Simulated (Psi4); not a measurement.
# TPSSh/def2-SVPD run of C2H2ClO− (SMILES [O-]/C=C/Cl)

Aim: the vertical singlet–triplet gap of C2H2ClO− at TPSSh/def2-SVPD, from 2 runs. 

The results are computed with Psi4 1.11.

### Step 1. The molecule

C2H2ClO− has 6 atoms, charge -1, and is taken as a singlet. SMILES: `[O-]/C=C/Cl`. The shape is that of a GFN2-xTB optimisation.

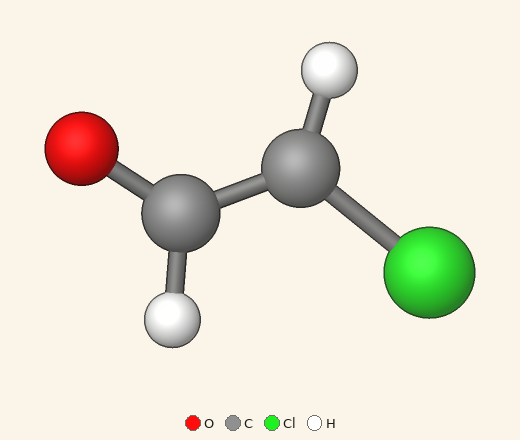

The structure, seen from a chosen angle (oxygen red, carbon grey, chlorine green, hydrogen white).

### Step 2. Energy and forces at TPSSh/def2-SVPD

Input file run.py:

```python
import psi4

psi4.set_memory('1600 MB')
psi4.set_num_threads(1)
psi4.set_output_file('psi4.out', False)

m = psi4.geometry("""
-1 1
O      3.44145583    -0.13486975     0.64745796
C      1.31122427    -0.26941825    -0.39398900
C     -0.94166943     0.32208492     0.66344505
Cl    -3.75891093     0.02337591    -1.06915035
H      1.20294296    -0.94136707    -2.40208757
H     -1.25504271     1.00017535     2.55432391
units au
symmetry c1
no_reorient
no_com
""")

options = {'puream': True, 'e_convergence': 1e-09, 'd_convergence': 1e-08, 'scf_type': 'pk', 'dft_radial_points': 99, 'dft_spherical_points': 590}
psi4.set_options(options)

E, wfn = psi4.gradient("tpssh/def2-SVPD", molecule=m, return_wfn=True)
psi4.oeprop(wfn, "QUADRUPOLE", "LOWDIN_CHARGES", "MAYER_INDICES", title="TPSSH")
print('gradient / Eh bohr^-1')
print(E.np.round(6))
print(f'energy = {wfn.energy():.10f} Eh')
for k, v in sorted(psi4.core.scalar_variables().items()):
    print(f'{k:45s} {v:18.10f}')
```

Launch:

```sh
$ python run.py
```

psi4.out:

```text
Psi4 1.11 release

gradient() will perform analytic gradient computation.

   => Loading Basis Set <=

    Name: DEF2-SVPD
    Role: ORBITAL
    Keyword: BASIS

         ---------------------------------------------------------
                                   SCF
                              RKS Reference
                        1 Threads,   1525 MiB Core
         ---------------------------------------------------------

  ==> Geometry <==

    Molecular point group: c1
    Full point group: C1

    Geometry (in Bohr), charge = -1, multiplicity = 1:

[... 140 lines left out ...]
   @RKS iter SAD:  -612.22682355132883   -6.12227e+02   0.00000e+00
[... 4 lines left out ...]
   @RKS iter   5:  -612.62534772770084   -1.32291e-01   4.61036e-04 ADIIS/DIIS
[... 4 lines left out ...]
   @RKS iter  10:  -612.62704472003702   -1.07173e-07   6.52935e-07 DIIS
[... 31 lines left out ...]
    Final Occupation by Irrep:
[... 12 lines left out ...]
    DFT Exchange-Correlation Energy =     -43.9329933510860613
[... 18 lines left out ...]
 Dipole Y            :          0.3507863           -0.3067592            0.0440271
[... 123 lines left out ...]
 Dipole Z            :         11.1512597          -11.2269196           -0.0756600
[... 21 lines left out ...]
  Mayer Bond Indices:

  Irrep: 1 Size: 6 x 6

                 1                   2                   3                   4                   5

    1     0.00000000000000     1.53426558387373     0.15901772242426     0.05008547749090     0.04056353849595
    2     1.53426558387373     0.00000000000000     1.52922990651754    -0.10592116622168     0.95212886723165
    3     0.15901772242426     1.52922990651754     0.00000000000000     0.90660216612042     0.09745062461880
    4     0.05008547749090    -0.10592116622168     0.90660216612042     0.00000000000000     0.03494560442846
    5     0.04056353849595     0.95212886723165     0.09745062461880     0.03494560442846     0.00000000000000
    6     0.01131684087109     0.21555975152555     0.93516397634883     0.01890843972325     0.00641459327304

                 6

    1     0.01131684087109
    2     0.21555975152555
    3     0.93516397634883
    4     0.01890843972325
    5     0.00641459327304
    6     0.00000000000000

  Atomic Valences:

 #  #
 Irrep: 1
      1:    1.795249163155924
      2:    4.125262942926796
      3:    3.627464396029844
      4:    0.904620521541352
      5:    1.131503228047904
      6:    1.187363601741762
```

The script printed:

```text
gradient / Eh bohr^-1
[[-0.0213   -0.000414 -0.007603]
 [-0.009881  0.005254  0.012373]
 [ 0.013421 -0.004079 -0.007874]
 [ 0.016268  0.001522  0.009427]
 [ 0.001753  0.00076   0.002739]
 [-0.000263 -0.003042 -0.009061]]
energy = -612.6270447227 Eh
CURRENT ENERGY                                   -612.6270447227
CURRENT REFERENCE ENERGY                         -612.6270447227
DD SOLVATION ENERGY                                 0.0000000000
DFT FUNCTIONAL TOTAL ENERGY                      -612.6270447227
DFT TOTAL ENERGY                                 -612.6270447227
DFT VV10 ENERGY                                     0.0000000000
DFT XC ENERGY                                     -43.9329933511
GRID ELECTRONS ALPHA                               19.9999999776
GRID ELECTRONS BETA                                19.9999999776
GRID ELECTRONS TOTAL                               39.9999999552
NUCLEAR REPULSION ENERGY                          133.7284453941
ONE-ELECTRON ENERGY                             -1116.2940937259
PCM POLARIZATION ENERGY                             0.0000000000
PE ENERGY                                           0.0000000000
SCF ITERATION ENERGY                             -612.6270447227
SCF ITERATIONS                                     13.0000000000
SCF TOTAL ENERGY                                 -612.6270447227
TWO-ELECTRON ENERGY                               413.8715969602
XC GRID RADIAL POINTS                              99.0000000000
XC GRID SPHERICAL POINTS                          590.0000000000
XC GRID TOTAL POINTS                           336898.0000000000
```

Wall time 80 s (1 thread of Intel Xeon Platinum 8375C at 2.90GHz (Ice Lake), shared host); peak memory 0.65 GiB.

### Step 3. The triplet at the same level

Input file job.in:

```
memory 1.6 GB

molecule system {
  -1 3
  O      1.821140    -0.071370     0.342620
  C      0.693870    -0.142570    -0.208490
  C     -0.498310     0.170440     0.351080
  Cl    -1.989130     0.012370    -0.565770
  H      0.636570    -0.498150    -1.271130
  H     -0.664140     0.529270     1.351690
  symmetry c1
}

set globals {
  basis def2-SVPD
  reference uks
  puream true
  e_convergence 1e-09
  d_convergence 1e-08
  scf_type pk
  dft_radial_points 99
  dft_spherical_points 590
  maxiter 200
}

e_tot, wfn = gradient('tpssh', return_wfn=True)
```

Launch:

```sh
$ psi4 -i job.in -o job.out -n 1
```

job.out:

```text
Psi4 1.11 release

gradient() will perform analytic gradient computation.

   => Loading Basis Set <=

    Name: DEF2-SVPD
    Role: ORBITAL
    Keyword: BASIS

         ---------------------------------------------------------
                                   SCF
                              UKS Reference
                        1 Threads,   1525 MiB Core
         ---------------------------------------------------------

  ==> Geometry <==

    Molecular point group: c1
    Full point group: C1

    Geometry (in Angstrom), charge = -1, multiplicity = 3:

[... 138 lines left out ...]
                        Total Energy        Delta E     RMS |[F,P]|
[... 6 lines left out ...]
   @UKS iter   5:  -612.47998908058105   -1.10258e+00   1.51759e-03 DIIS/ADIIS
[... 5 lines left out ...]
   @UKS iter  11:  -612.49993792885834   -1.84950e-06   5.28077e-06 DIIS
[... 5 lines left out ...]
   @UKS iter  17:  -612.49993814864047    1.07138e-07   3.89408e-07 DIIS
[... 5 lines left out ...]
   @UKS iter  23:  -612.49993795603461   -1.71667e-11   7.40635e-09 DIIS
[... 13 lines left out ...]
   @S   Observed:                1.000000000E+00
[... 55 lines left out ...]
    DFT Exchange-Correlation Energy =     -43.8686452351819440
[... 28 lines left out ...]
 Dipole Z            :          0.1769970            0.7518281            0.9288251
[... 82 lines left out ...]
    Radial Scheme          =       TREUTLER
    Pruning Scheme         =           NONE
    Nuclear Scheme         =       TREUTLER

    Blocking Scheme        =         OCTREE
    BS radius alpha        =              1
    Pruning alpha          =              1
    Radial Points          =             99
    Spherical Points       =            590
    Total Points           =         336895
    Total Blocks           =           2517
    Max Points             =            256
    Max Functions          =            105
    Weights Tolerance      =       1.00E-15

  -Total Gradient:
     Atom            X                  Y                   Z
    ------   -----------------  -----------------  -----------------
       1       -0.006765335167     0.001022735990     0.000375800112
       2       -0.045820112972     0.010345279131     0.016542315394
       3       -0.005021130388    -0.014445362729    -0.042708395195
       4        0.066098788886     0.007514846105     0.041410400464
       5       -0.001193222630    -0.000412054346    -0.001337710205
       6       -0.007302386408    -0.004025146127    -0.014282538323

	total time  =         13 seconds =       0.22 minutes

    Psi4 run time: 0:03:07.53
```

It took 3.2 min on 1 thread of Intel Xeon Platinum 8375C at 2.90GHz (Ice Lake), shared host; peak memory 0.64 GiB.

### Step 4. What came out

At TPSSh/def2-SVPD:

| quantity | value |
| --- | --- |
| singlet: total energy | -612.62704 Eh |
| singlet: HOMO energy | 0.58 eV |
| singlet: LUMO energy | 4.53 eV |
| singlet: HOMO–LUMO gap | 3.95 eV |
| singlet: largest force on an atom | 1.163 eV/Å |
| triplet: total energy | -612.49994 Eh |
| triplet: HOMO energy (highest over α and β) | 3.38 eV |
| triplet: ⟨S²⟩ | 2.014 |
| triplet: largest force on an atom | 4.029 eV/Å |
| vertical energy of the triplet above the singlet | 3.459 eV |

In words: The triplet holds its last electron at positive energy: it is probably unbound, and the gap below is then set by the finite basis. The largest force (singlet) is 1.16 eV/Å: the shape isn't a stationary point for this species at this level. At this shape the triplet lies 3.46 eV (334 kJ/mol) above the singlet. The HOMO of this anion lies above zero, so its frontier levels hang on the basis. The HOMO (singlet) lies at positive energy, 0.58 eV: either the electron is unbound or self-interaction and a compact basis push the level up; values depend on the basis. The HOMO (triplet) lies at positive energy, 3.38 eV: either the electron is unbound or self-interaction and a compact basis push the level up; values depend on the basis.
